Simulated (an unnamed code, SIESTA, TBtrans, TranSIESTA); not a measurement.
# Green-function transport: 2 layers of graphene between Cu(111) leads, 3.35 Å off each face (relaxed at zero bias, lead layers held), part 4 of 5

Which level of theory is enough for the transmission of 2 layers of graphene between Cu(111) leads, 3.35 Å off each face (relaxed at zero bias, lead layers held)? The current runs along the third cell vector; the first and last atoms are layers of the leads.

SIESTA 5.4.2, the unnamed code, TranSIESTA 5.4.2 and TBtrans 5.4.2; PBE, numerical atomic orbitals (DZP), PseudoDojo norm-conserving files converted to PSML; other levels are named step by step (the session's first sound run).

So far, transmission at the Fermi level: step 3 (the same cell by plane waves, PBE) 8.0e-4; step 6 (TBtrans, PBE PseudoDojo norm-conserving, case PBE, DZP) 7.2e-4; step 8 (TBtrans, PBE PseudoDojo norm-conserving, case basis SZP) 3.2e-4; step 9 (TBtrans, PBE PseudoDojo norm-conserving, case periodic cell) 7.3e-4. Also open channels of the lead: step 6 0.802.

In doubt: a PseudoDojo file used here is known to give poor structures and forces (steps 10, 11, 13), which bears on pressures, cells, forces and phonons.

## (10) T(E) at 0 V, case basis TZP

This step: PBE, numerical atomic orbitals (TZP), PseudoDojo norm-conserving files converted to PSML; open system by non-equilibrium Green functions (TBtrans 5.4.2).

Changed here: basis TZP. A smaller basis is cheaper as a rule and a larger one more complete; the conductance shows what that is worth. The electrode was run again at this level first. The self-consistent run for this step, of the same form as before, is left out; it ended after 122 cycles with 0.0041 electron out of balance.

File TBT.fdf:

```
TS.Voltage 0 eV
%block TBT.k
  20 0 0 0.0
  0 20 0 0.0
  0 0 1 0.0
%endblock TBT.k
%block TBT.Contour.line
  from -1.02 eV to 1.02 eV
  delta 0.04 eV
  method mid-rule
%endblock TBT.Contour.line
TBT.T.Bulk true
TBT.DOS.Gf true
TBT.T.Eig 0
TBT.Elecs.Eta 0.0001 eV
%include DEV.fdf
```

Started as:

```console
$ OMP_NUM_THREADS=1 mpirun -n 8 tbtrans TBT.fdf > tzp.tbt0.out
```

Output:

```text
[set-up: chosen lines alone; mixer, timer, moment and ruler lines and repeats of a warning are left out throughout]
                           *  WELCOME TO TBtrans  *
reinit: Reading from file TBT.fdf
reinit: System Label: DEV
tbt: Number of transport k-points = 202
tbt: Electronic temperature (reference)             =  300.0000 K
tbt: No applied bias
tbt:           >> Electrodes <<
tbt: >> Left
tbt:   Chemical shift                               =    0.000000 eV
tbt:   Electronic temperature                       =  300.000000 K
[...]
tbt:   Electronic temperature                       =  300.000000 K
tbt:   Electrode self-energy imaginary Eta          =  0.1000E-03 eV
ts:              >> TBtrans contour <<
 Left principal cell is perfect!
 Right principal cell is perfect!
Region (12): [A]-device
  [ 4 -- 15 ]
  [ 1 -- 3 ]
  [ 4 -- 6 ]
  [ 16 -- 18 ]
  [ 13 -- 15 ]
Region (6): [TRI] device region
tbt: Estimated file size of DEV.TBT.nc: 16.557 MB
[...]
Currents (ensure entire Fermi function window):
Left -> Right, V [V] / I [A]:  0.00000     V /  0.00000     A
Left -> Right, V [V] / P [W]:  0.00000     V /  0.00000     W
```

One spin. Transmission against energy, zero at the Fermi level:

```csv
energy (eV),transmission
-1.000,6.1e-4
-0.800,6.3e-4
-0.600,6.5e-4
-0.400,6.8e-4
-0.200,7.4e-4
0.000,7.8e-4
0.200,8.8e-4
0.400,0.00140
0.600,0.00741
0.800,0.0810
0.880,0.0833
1.000,0.0643
```

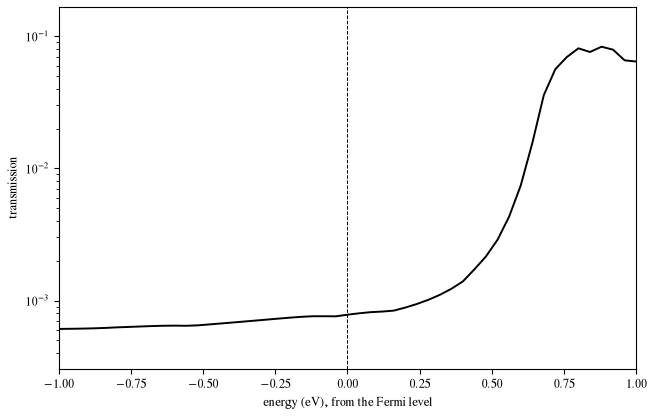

Transmission, plotted against energy.

The conductance is 7.8e-4 G0, 8.2 % over that of the case PBE, DZP. Per area that is a resistance of 0.946 Ω µm².

## (11) Transmission at zero bias, case basis DZ

This step: PBE, numerical atomic orbitals (DZ), PseudoDojo norm-conserving files converted to PSML; open system by non-equilibrium Green functions (TBtrans 5.4.2).

Changed here: basis DZ. A smaller basis is cheaper as a rule and a larger one more complete; the conductance shows what that is worth. The electrode was run again at this level first. The self-consistent run for this step, of the same form as before, is left out; it ended after 43 cycles with 0.0034 electron out of balance.

TBT.fdf is that of step 10.

Started as:

```console
$ OMP_NUM_THREADS=1 mpirun -n 8 tbtrans TBT.fdf > dz.tbt0.out
```

Output:

```text
[set-up: chosen lines alone; mixer, timer, moment and ruler lines and repeats of a warning are left out throughout]
                           *  WELCOME TO TBtrans  *
reinit: Reading from file TBT.fdf
reinit: System Label: DEV
tbt: Number of transport k-points = 202
tbt: Electronic temperature (reference)             =  300.0000 K
tbt: No applied bias
tbt:           >> Electrodes <<
tbt: >> Left
tbt:   Chemical shift                               =    0.000000 eV
tbt:   Electronic temperature                       =  300.000000 K
[...]
tbt:   Electronic temperature                       =  300.000000 K
tbt:   Electrode self-energy imaginary Eta          =  0.1000E-03 eV
ts:              >> TBtrans contour <<
 Left principal cell is perfect!
 Right principal cell is perfect!
Region (12): [A]-device
  [ 4 -- 15 ]
  [ 1 -- 3 ]
  [ 4 -- 6 ]
  [ 16 -- 18 ]
  [ 13 -- 15 ]
Region (6): [TRI] device region
tbt: Estimated file size of DEV.TBT.nc: 10.189 MB
[...]
Currents (ensure entire Fermi function window):
Left -> Right, V [V] / I [A]:  0.00000     V /  0.00000     A
Left -> Right, V [V] / P [W]:  0.00000     V /  0.00000     W
```

One spin. Transmission against energy, zero at the Fermi level:

```csv
energy (eV),transmission
-1.000,2.4e-4
-0.920,2.4e-4
-0.800,2.5e-4
-0.720,2.5e-4
-0.600,2.4e-4
-0.520,2.5e-4
-0.400,2.5e-4
-0.320,2.4e-4
-0.200,2.4e-4
-0.120,2.4e-4
0.000,2.3e-4
0.120,2.3e-4
0.200,2.2e-4
0.320,2.2e-4
0.400,2.2e-4
0.480,2.1e-4
0.600,2.1e-4
0.720,2.2e-4
0.800,3.9e-4
0.880,0.00903
0.920,0.0147
1.000,0.00327
```

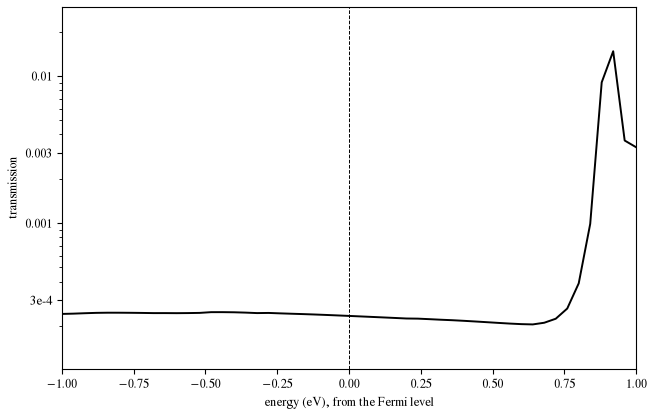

Transmission against energy.

The conductance is 2.3e-4 G0, 0.32 times that of the case PBE, DZP. The thermopower is positive, since T(E) falls through the Fermi level. Per area that is a resistance of 3.17 Ω µm².

## (12) Levels compared

This step: transmission of one junction over levels of basis, functional and code, with cost (SIESTA post-processed).

The levels are set side by side. They share one geometry, unless a row names other leads, so they differ by the settings that each row names.

Times from shared hosts. Ladder, by row:

```csv
level,program,"T at E_F, sum over listed spins",conductance (G0),r.m.s. of T(E) from the first row,"core-minutes, all zero-bias steps"
plane waves,unnamed code,7.95e-4,-,0,18.21
"PBE, DZP",TBtrans,7.23e-4,7.23e-4,0.002984,-
basis SZP,TBtrans,3.22e-4,3.27e-4,0.01282,-
periodic cell,TBtrans,7.31e-4,7.32e-4,0.002794,-
basis TZP,TBtrans,7.81e-4,7.83e-4,0.003716,-
basis DZ,TBtrans,2.34e-4,2.34e-4,0.02551,-
```

1e-10 stands for smaller values and for energies where a level's lead has no channel. The transmission by energy, zero at the Fermi level:

```csv
energy (eV),plane waves,"PBE, DZP",basis SZP,periodic cell,basis TZP,basis DZ
-1.000,6.1e-4,5.7e-4,2.8e-4,5.7e-4,6.1e-4,2.4e-4
-0.800,6.4e-4,5.9e-4,2.8e-4,5.9e-4,6.3e-4,2.5e-4
-0.600,6.6e-4,6.0e-4,2.8e-4,6.1e-4,6.5e-4,2.4e-4
-0.400,7.0e-4,6.4e-4,2.8e-4,6.4e-4,6.8e-4,2.5e-4
-0.200,7.7e-4,6.9e-4,3.0e-4,7.0e-4,7.4e-4,2.4e-4
0.000,8.0e-4,7.2e-4,3.2e-4,7.3e-4,7.8e-4,2.3e-4
0.200,8.9e-4,8.1e-4,4.2e-4,8.4e-4,8.8e-4,2.2e-4
0.400,0.00131,0.00122,0.00104,0.00130,0.00140,2.2e-4
0.600,0.00512,0.00520,0.0405,0.00643,0.00741,2.1e-4
0.760,0.0571,0.0613,0.0789,0.0646,0.0696,2.6e-4
0.800,0.0754,0.0811,0.0721,0.0827,0.0810,3.9e-4
0.880,0.0876,0.0996,0.0560,0.0898,0.0833,0.00903
1.000,0.0544,0.0634,0.0649,0.0655,0.0643,0.00327
```

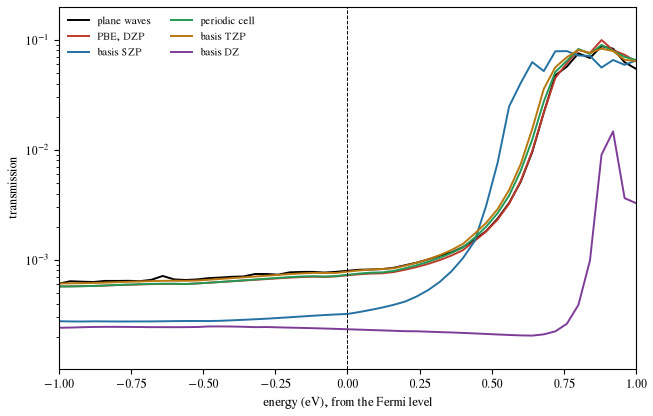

Transmission, plotted against energy.

## (13) The electrode run with other settings

This step: PBE, numerical atomic orbitals (DZP), PseudoDojo norm-conserving files converted to PSML; periodic bulk run (SIESTA 5.4.2).

System of this step: principal layer of the lead. It takes space group Fm-3m (No. 225, cubic). The conventional cell has a = 3.640 Å, b = 3.640 Å, c = 3.640 Å, α = 90.00°, β = 90.00°, γ = 90.00°. Nearest to Cu lie 12 Cu at 2.57 Å.

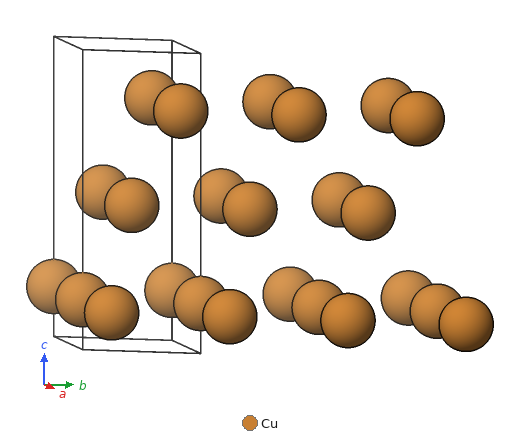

The cell of this step (copper orange). 2×3×1 cells are drawn. Some periodic images of atoms are drawn too.

File ELEC.fdf:

```
SystemLabel ELEC
NumberOfAtoms 3
NumberOfSpecies 2
%block ChemicalSpeciesLabel
  1 29 Cu
  2 6 C
%endblock ChemicalSpeciesLabel
LatticeConstant 1.0 Ang
%block LatticeVectors
  2.573869 0.000000 0.000000
  1.286934 2.229036 0.000000
  0.000000 0.000000 6.304665
%endblock LatticeVectors
AtomicCoordinatesFormat Ang
%block AtomicCoordinatesAndAtomicSpecies
  0.000000 0.000000 1.050777 1
  1.286934 0.743012 3.152332 1
  2.573869 1.486024 5.253887 1
%endblock AtomicCoordinatesAndAtomicSpecies
XC.Functional GGA
XC.Authors PBE
PAO.BasisSize DZP
PAO.EnergyShift 0.01 Ry
PAO.SplitNorm 0.15
Mesh.Cutoff 40 Ry
ElectronicTemperature 300 K
Spin non-polarized
MaxSCFIterations 100
SCF.MustConverge true
SCF.DM.Tolerance 0.0001
SCF.H.Tolerance 0.001 eV
SCF.Mixer.Method Pulay
SCF.Mixer.Weight 0.05
SCF.Mixer.History 10
WriteMullikenPop 1
%block kgrid.MonkhorstPack
  10 0 0 0.0
  0 10 0 0.0
  0 0 16 0.0
%endblock kgrid.MonkhorstPack
Diag.ParallelOverK true
TS.HS.Save true
TS.DE.Save true
```

Started as:

```console
$ OMP_NUM_THREADS=1 mpirun -n 8 siesta ELEC.fdf > dzp.v0.lead.out
```

Output:

```text
[set-up: chosen lines alone; mixer, timer, moment and ruler lines and repeats of a warning are left out throughout]
                           *  WELCOME TO SIESTA  *
reinit: Reading from file ELEC.fdf
reinit: System Label: ELEC
Semicore shell(s) with  8 electrons included in the valence for Cu
%block PAO.Basis                 # Define Basis set
# WARNING: This information might be incomplete!
Cu                    5                    # Species label, number of l-shells
 n=3   0   1                         # n, l, Nzeta
   2.152
   1.000
 n=4   0   2                         # n, l, Nzeta
   6.292      4.520
   1.000      1.000
 n=3   1   1                         # n, l, Nzeta
   2.384
   1.000
 n=4   1   1                         # n, l, Nzeta
   6.292
   1.000
 n=3   2   2                         # n, l, Nzeta
   4.057      2.474
   1.000      1.000
C                     2                    # Species label, number of l-shells
 n=2   0   2                         # n, l, Nzeta
   4.484      3.048
   1.000      1.000
 n=2   1   2 P   1                   # n, l, Nzeta, Polarization, NzetaPol
   5.436      3.692
   1.000      1.000
%endblock PAO.Basis
siesta: System type = bulk
initatomlists: Number of atoms, orbitals, and projectors:      3    57    54
redata: Spin configuration                          = none
redata: Mesh Cutoff                                 =    40.0000 Ry
redata: Max. number of SCF Iter                     =      100
Total number of electrons:    57.000000
siesta: k-grid: Number of k-points = 860
Attempting to read DM from file... Failed...
InitMesh: MESH = 10 x 10 x 24 = 2400
InitMesh: Mesh cutoff (required, used) =    40.000    40.050 Ry
[...]
iscf     Eharris(eV)        E_KS(eV)     FreeEng(eV)     dDmax    Ef(eV) dHmax(eV)
   scf:    1   -15370.400768   -15455.957848   -15455.964451  3.271002  4.391882 26.874524
   scf:    2   -15480.003441   -15468.356582   -15468.363008  0.455697  3.614706 22.447356
   scf:    3   -15504.878382   -15498.453893   -15498.456167  1.749886 -0.549215  2.693174
   scf:    4   -15497.902448   -15498.200628   -15498.202971  0.048992 -0.691380  4.264546
   scf:    5   -15498.321762   -15498.544639   -15498.548460  0.155767 -0.286724  2.104512
   scf:    6   -15497.235137   -15498.211931   -15498.214197  0.105259 -0.560989  4.822803
   scf:    7   -15498.751719   -15498.557115   -15498.559894  0.102322 -0.485467  1.451755
   scf:    8   -15498.385563   -15498.561144   -15498.564604  0.027445 -0.525236  1.356222
   scf:    9   -15498.604596   -15498.609529   -15498.612764  0.032072 -0.545241  0.146630
   scf:   10   -15498.604957   -15498.607707   -15498.610849  0.002967 -0.557852  0.332598
   scf:   11   -15498.610484   -15498.610349   -15498.613560  0.002526 -0.558744  0.015978
   scf:   12   -15498.610352   -15498.610351   -15498.613560  0.000057 -0.558898  0.016238
   scf:   13   -15498.610383   -15498.610369   -15498.613567  0.000776 -0.559980  0.002068
mix: Pulay -- inversion failed, > SVD [rank/size] 6 / 9
   scf:   14   -15498.610369   -15498.610370   -15498.613567  0.000068 -0.559856  0.001752
   scf:   15   -15498.610368   -15498.610369   -15498.613567  0.000012 -0.559814  0.000182
SCF Convergence by DM+H criterion
max |DM_out - DM_in|         :     0.0000121445
max |H_out - H_in|      (eV) :     0.0001821268
SCF cycle converged after 15 iterations
[...]
siesta: E_KS(eV) =           -15498.6104
[...]
Max    0.269816    constrained
[...]
siesta: Final energy (eV):
siesta:  Band Struct. =   -2101.597065
siesta:       Kinetic =    7098.560297
siesta:       Hartree =    4649.351710
siesta:         Edftu =       0.000000
siesta:       Eso     =       0.000000
siesta:    Ext. field =       0.000000
siesta:         Exch. =   -1824.742638
siesta:         Corr. =     -96.815651
siesta:     Bulk bias =       0.000000
siesta:   Exch.-corr. =   -1921.558289
siesta:  Ion-electron =  -16529.162219
siesta:       Ion-ion =   -8795.801868
siesta:       Ekinion =       0.000000
siesta: D3 dispersion =       0.000000
siesta:         Total =  -15498.610369
siesta:         Fermi =      -0.559814
siesta: Atomic forces (eV/Ang):
siesta:      1   -0.000000    0.000000    0.002269
siesta:      2    0.269816    0.155924   -0.048428
siesta:      3   -0.269816   -0.155924    0.051926
siesta: ----------------------------------------
siesta:    Tot   -0.000000    0.000000    0.005768
[...]
WARNING: BASIS_ENTHALPY and BASIS_HARRIS_ENTHALPY files are deprecated. They will be removed in future releases.
[...]
Mulliken Atomic Populations:
Atom #   charge [q] valence [e]  Species
     1     0.001216   18.998784  Cu
     2    -0.000608   19.000608  Cu
     3    -0.000608   19.000608  Cu
--------------------
 Total     0.000000
[...]
Job completed
Job completed
```

The run finished. A setting was moved off its sound value on purpose, so it serves as a test and not as the result.

The fault put into the input: a real-space mesh far too coarse (mesh = 40).

The mesh can't hold the hard parts of the density, so energies and potentials ripple from atom to atom; 250 to 300 Ry serves these files.

(Part 4 of 5 ends here.)

[Logs are printed without paths, hosts, clocks, repeated set-up lines and the standing remarks that a program may print on its own settings, such as how far it seeks lower states.]

[Hosts, paths, dates, database ids (printed as entryN), source tags and the programs' standing remarks are cut or masked in the printed files.]

[The hand estimate by Mott's formula is printed only where it lies within 25 % of the full integral.]
